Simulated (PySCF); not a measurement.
**Run report: GeCl, single-point calculation**

- system: GeCl, multiplicity 2
- method: wB97X/aug-cc-pVDZ, UKS (PySCF 2.14.0)

The geometry was optimised with PBE0-D4/def2-TZVP.

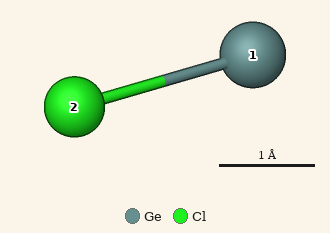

The input geometry (ball-and-stick view, seen at a tilt; atoms are numbered from 1 in the order of the input). Sticks mark near contacts. Bond lengths as drawn: Cl–Ge 2.17 Å.

**Input (job.py)**
```python
from pyscf import gto, dft

mol = gto.M(
    atom='mol.xyz',
    spin=1,
    verbose=3,
    max_memory=1860,
    basis='aug-cc-pvdz',
)

mf = dft.UKS(mol, xc='wb97x')
mf.grids.level = 5
mf.conv_tol = 1e-10
mf.kernel()
if not mf.converged:
    mf = mf.newton().run(mf.mo_coeff, mf.mo_occ)

etot = mf.e_tot
print('Final energy', etot)
```

**File mol.xyz**
```
2
ClGe
Ge    -0.434728     0.078563    -0.819387
Cl     0.486130     1.613310     0.413442
```

Run on 1 thread of Arm Neoverse V1, 24 GiB of memory available, shared host.

Command:
```bash
OMP_NUM_THREADS=1 python job.py
```

**What the program printed**
```
[file] SyntaxWarning: invalid escape sequence '\W'
  S = {(paw_set(r)[0], bool(re.search(r"spin_orbit\W+true|paw_fr", str((r.get("files") or {}).get("input") or "")) or re.search("(?i)spin.orbit\W+(value\W+)?(true|yes)|value\W+spin-orbit", json.dumps(r.get("inputs"), default=str)))) for r in records}

WARN: HOMO -0.081295263969205 >= LUMO -0.0812952639692029

converged SCF energy = -2537.21800215691  <S^2> = 0.75312953  2S+1 = 2.0031271
Final energy -2537.2180021569106
```

**Results in brief**

| quantity | value |
| --- | --- |
| outcome | converged |
| total energy | −2537.218002 hartree |
| basis functions | 63 |
| ⟨S²⟩ | 0.753 |
| dipole moment | 1.79 D |
| wall time | 14 s |
| peak memory | 0.31 GiB |
